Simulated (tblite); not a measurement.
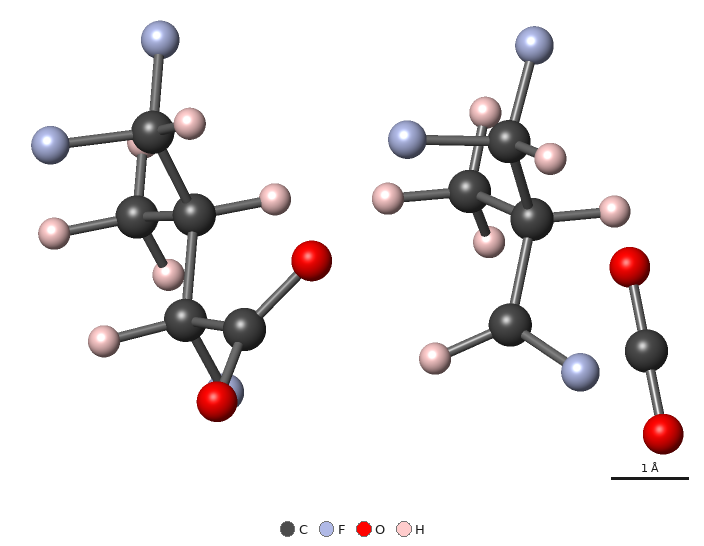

Two geometries of C$_{5}$H$_{6}$F$_{3}$O$_{2}$ (multiplicity 2), drawn at one scale. One is the start of a relaxation, the other its converged end. The picture is a ball-and-stick view, seen from a free direction.

These are results of GFN2-xTB geometry optimisation, gas phase in tblite 0.8.0, not measurements. 

Which one is relaxed?

Answer. The right one is the relaxed one. After 135 geometry steps the energy has fallen by 1.002 eV. The largest moves after the best rigid fit, 1.66 Å, are those of C and O atoms. Largest moves by element: C 1.66 Å, O 1.65 Å, F 0.96 Å, H 0.89 Å. Among the contacts that change: C–C 1.554 → 3.983 Å, C–O 1.266 → 1.145 Å, C–C 1.533 → 1.473 Å, C–C 1.514 → 1.552 Å. Bonds break, among them: C–C (1.55 → 3.98 Å). Bond angles that change, for instance: O–C–O 129.1° → 179.4°, C–C–H 111.2° → 125.0°, C–C–F 108.2° → 117.9°. The run took 0.57 s on 1 thread of AMD EPYC 9R45 96-Core Processor, on a shared host.
